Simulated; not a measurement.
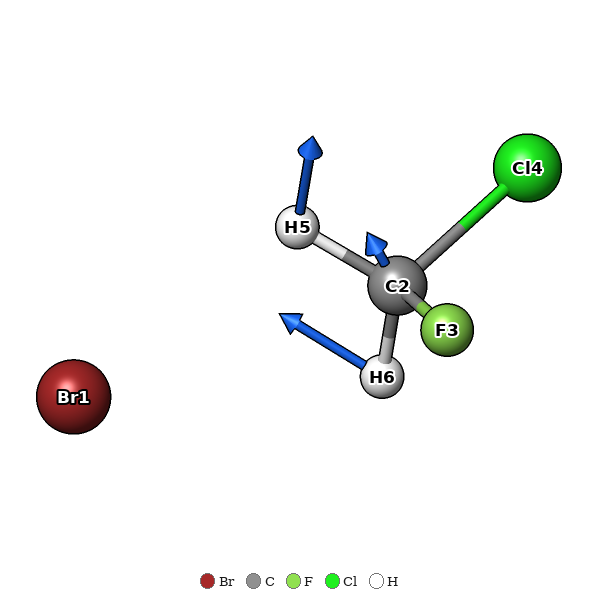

The arrows show one normal mode. The species has charge −1 and is a spin singlet. Harmonic vibrations computed with RKS PBE0-D4/def2-TZVPD at a stationary point of the same level. It is a saddle point of order 1.

Estimate its harmonic wavenumber.

50i cm⁻¹; it is mode 1 of 12 counted from the lowest.

Time and hardware: the PBE0-D4/def2-TZVPD vibrational analysis behind this (6 atoms in its input) took 61 s (wall time) on 4 threads of virtual AMD Turin. The host was shared with other jobs. The program was a development build.
